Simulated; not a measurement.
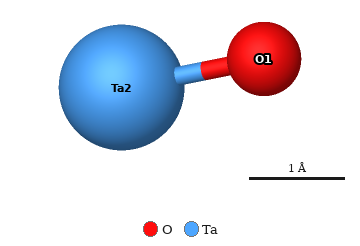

**Figure 1.** The structure as given in the input (ball-and-stick view, seen at a tilt; atoms are numbered from 1 in the order of the input). Sticks mark near contacts.

**Single-point calculation, with input and output: TaO (charge +1)**

The run: single-point calculation of TaO, charge +1. Method and program: RKS PBE-D4/def2-SVP.

The geometry comes from this level: PBE0-D4/def2-TZVPP.

The input:
```yaml
crystal:
  periodic: [false, false, false]
  atoms:
    - { symbol: O, position_ang: [0.0, 0.0, 0.02572197] }
    - { symbol: Ta, position_ang: [0.0, 0.0, 1.67412803] }
total_charge: 1
basis:
  gaussian: { orbitals: def2-SVP }
hamiltonian:
  xc: pbe
  dispersion: d4
```

Launch command:
```bash
dft run input.yaml --threads 2 --pin off --max-ram 5120MiB --backend cpu --events-out ev --progress --plain --runs-dir out
```

The program's output:
```
Engine: dft, x86_64-unknown-linux-gnu
Functional definition: PBE
  parameter kappa = 0.804
  parameter beta = 0.06672455060314922
  exchange = pbe_x(kappa = kappa, mu = beta*pi^2/3)
  correlation = pbe_c(beta = beta)
447 factors; their error is unknown
mean field evaluation 1: about -3553.4391 eV, gradient 1.2e2 eV
mean field evaluation 2: about -3229.4499 eV, gradient 2.8e2 eV
mean field evaluation 4: about -3581.3096 eV, gradient 3.7e1 eV
mean field evaluation 8: about -3584.2663 eV, gradient 1.3e1 eV
mean field evaluation 16: about -3585.5969 eV, gradient 1.5e-5 eV
mean field evaluation 32: about -3583.8914 eV, gradient 1.9e1 eV
mean field -3585.59693724 eV, -131.7682570387 hartree, gradient 1.5e-5 eV, S^2 0.000000; 4 other end points of the search recorded, 0 dependent functions left out
reference -3585.59697576 eV, -131.7682584544 hartree; 10, 10 occupied and 36, 36 virtual orbitals, 447 factors
Total energy: -3585.62324601 eV, -131.7692238680 hartree
```

Key numbers:

```tsv
quantity	value
outcome	converged
total energy	−3585.6232 eV
mean-field energy	−3585.5970 eV
SCF solution under orbital rotations	stable
hardware	2 threads of Intel Xeon @ 2.50GHz (Skylake/Cascade Lake), 64 GiB of memory available, shared host
wall time	1.6 s (CPU time 3 s)
peak memory	0.1 GiB
```
